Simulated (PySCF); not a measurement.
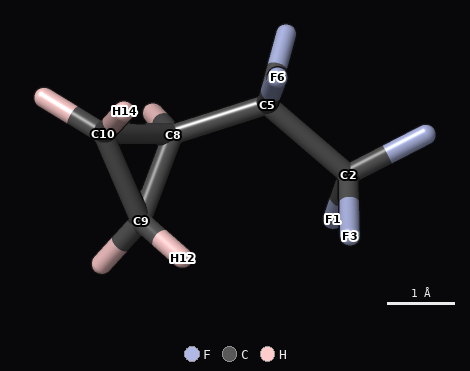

*The input geometry (stick view, seen at a tilt; atoms are numbered from 1 in the order of the input).*

Bond lengths as drawn: C–C 1.49 to 1.64 Å, C–F 1.30 to 1.40 Å and C–H 1.05 to 1.10 Å.

**Run report: C5H5F5, NMR shielding calculation**

The run: NMR shielding calculation of C5H5F5. Method and program: GIAO PBE0/pcSseg-1 NMR shielding, non-relativistic, gas phase (PySCF 2.14.0).

The geometry comes from this level: GFN2-xTB, MD frame at 250 fs, 300 K. It belongs to a series of runs on one base structure; here: MD frame at 250 fs, 300 K. Figures and captions count atoms from 1; the log counts them from 0 in places.

The input:
```
{"job": {"kind": "nmr", "xc": "PBE0", "basis": "pcSseg-1", "pop": false}, "charge": 0, "multiplicity": 1}
F     -2.727600    -1.215100     0.057800
C     -2.285200    -0.013300    -0.516200
F     -1.929700    -0.258400    -1.789700
F     -3.261900     0.849800    -0.507200
C     -0.957800     0.549500     0.267400
F     -0.440200     1.558600    -0.495700
F     -1.472500     1.113300     1.369700
C      0.076500    -0.460400     0.697000
C      0.639300    -1.398200    -0.326000
C      1.497900    -0.310900     0.274600
H     -0.102000    -0.800800     1.722700
H      0.363700    -1.286500    -1.356600
H      0.802000    -2.405700    -0.074300
H      1.720500     0.539000    -0.346900
H      2.170200    -0.349700     1.122300
```

The first line tells a small driver script what to run in PySCF; the rest is the geometry in Å.

Machine: 1 CPU thread, shared host.

Command:
```bash
OMP_NUM_THREADS=1 python <driver script> task.json out
```

Output:
```
coarse grid: 13960 points
cycle   1  E = -691.6548011509  dE =  1.651e+00  |g| = 1.133e+00  |ddm| = 3.388e+00
cycle   2  E = -691.3418951183  dE =  3.129e-01  |g| = 1.850e+00  |ddm| = 1.524e+00
cycle   3  E = -691.8748608574  dE = -5.330e-01  |g| = 7.269e-02  |ddm| = 9.811e-01
cycle   4  E = -691.8753739263  dE = -5.131e-04  |g| = 5.458e-02  |ddm| = 9.221e-02
cycle   5  E = -691.8759575446  dE = -5.836e-04  |g| = 8.440e-03  |ddm| = 4.316e-02
cycle   6  E = -691.8759671488  dE = -9.604e-06  |g| = 3.190e-03  |ddm| = 6.459e-03
cycle   7  E = -691.8759686789  dE = -1.530e-06  |g| = 5.034e-04  |ddm| = 2.176e-03
final grid: 140920 points
cycle   8  E = -691.9683152870  dE = -6.494e-05  |g| = 9.173e-03  |ddm| = 3.014e-02
cycle   9  E = -691.9683023868  dE =  1.290e-05  |g| = 1.291e-02  |ddm| = 1.528e-02
cycle  10  E = -691.9683329408  dE = -3.055e-05  |g| = 9.920e-04  |ddm| = 8.223e-03
cycle  11  E = -691.9683331029  dE = -1.621e-07  |g| = 3.467e-04  |ddm| = 8.315e-04
cycle  12  E = -691.9683331244  dE = -2.149e-08  |g| = 7.667e-05  |ddm| = 2.711e-04
cycle  13  E = -691.9683331255  dE = -1.159e-09  |g| = 1.877e-05  |ddm| = 7.518e-05
cycle  14  E = -691.9683331256  dE = -5.411e-11  |g| = 6.748e-06  |ddm| = 1.619e-05
```

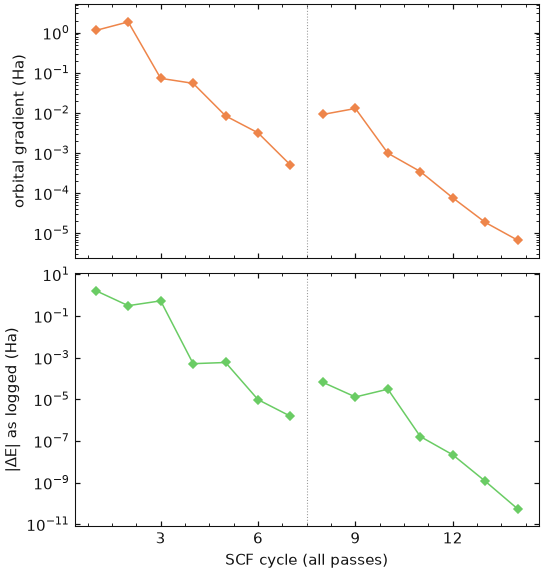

*Convergence of the self-consistent field: orbital gradient and size of the energy change against the SCF cycle. The dotted line marks the change from a coarse to the final integration grid.*

The first 7 cycles use a coarse grid, the final grid takes over at cycle 8, and the field converges after 14 cycles in all.

```
converged SCF energy = -691.9683331256

GIAO shielding tensors (ppm)
atom      isotropic    diamagn.    paramagn.     s11        s22        s33       span
  0 F      241.378     473.538    -232.161    142.099    210.232    371.802    229.703
  1 C       50.036     248.068    -198.032     45.205     47.567     57.337     12.132
  2 F      259.853     474.246    -214.394    178.965    259.764    340.829    161.864
  3 F      271.591     466.718    -195.127    208.151    276.050    330.571    122.421
  4 C       59.620     237.798    -178.179     49.087     56.458     73.315     24.228
  5 F      298.347     475.974    -177.628    214.663    324.094    356.283    141.620
  6 F      292.998     472.406    -179.408    199.432    330.980    348.583    149.151
  7 C      166.828     253.638     -86.810    137.166    143.971    219.346     82.180
  8 C      184.421     251.557     -67.136    154.520    183.602    215.141     60.621
  9 C      184.376     253.042     -68.666    154.739    181.112    217.276     62.537
 10 H       29.838      31.642      -1.803     23.167     27.973     38.375     15.207
 11 H       31.019      31.399      -0.380     25.208     28.771     39.078     13.870
 12 H       31.424      30.639       0.785     26.040     26.191     42.042     16.003
 13 H       30.954      31.635      -0.681     24.637     29.063     39.161     14.524
 14 H       30.485      30.190       0.295     23.868     26.505     41.081     17.213
```

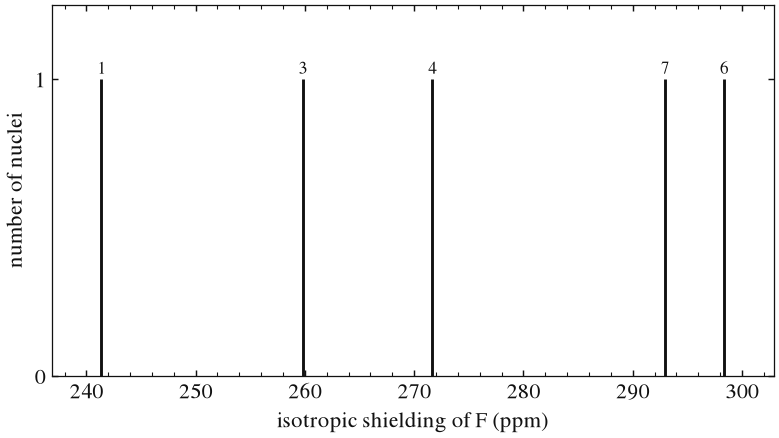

*Isotropic shieldings of the fluorine nuclei in this fixed geometry, labelled by atom number; shielding grows to the right, so chemical shift grows to the left.*

The least shielded is F1 (241.4 ppm), the most shielded F6 (298.3 ppm).

Results in brief:

| quantity | value |
| --- | --- |
| outcome | converged |
| total energy | −691.968333 hartree |
| HOMO | −9.11 eV |
| LUMO | 1.19 eV |
| dipole moment | 2.25 D |
| isotropic shielding, F | 241.4 to 298.3 ppm |
| isotropic shielding, C | 50.0 to 184.4 ppm |
| isotropic shielding, H | 29.8 to 31.4 ppm |
| wall time | 77 s |
| peak memory | 0.85 GiB |

Hardware used: one thread of Intel Xeon at 2.5 GHz. The machine was shared with other jobs.
